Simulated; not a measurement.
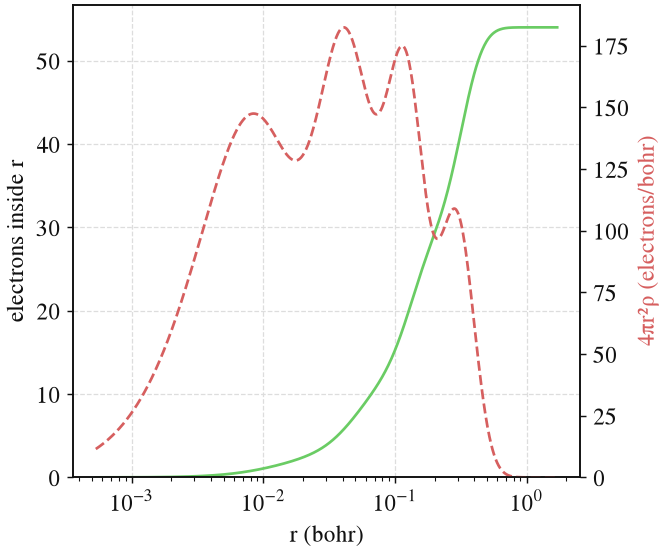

System: Pu⁴⁰⁺ (Z = 94, 54 electrons), configuration [Kr] 4d10 4f8 (open shells shared over both j by 2j + 1). Theory: Dirac Kohn-Sham, PBE, spin-unpolarised, spherical densities, point nucleus (computed with the in-house radial solver).

The plot shows the number of electrons inside radius r (solid) and the radial density 4πr²ρ (dashed).

### What does the plot show?

The count levels off at 54 electrons. Half of them lie within 0.178 bohr, 90 % within 0.403 bohr and 99 % within 0.577 bohr. The radial density has minima at 0.0176, 0.0726 and 0.210 bohr, where the count stands at 2.1, 10.9 and 30.2; these part the shells that the density resolves.

The run behind this took 0.14 s of wall time on one thread (processor not recorded).
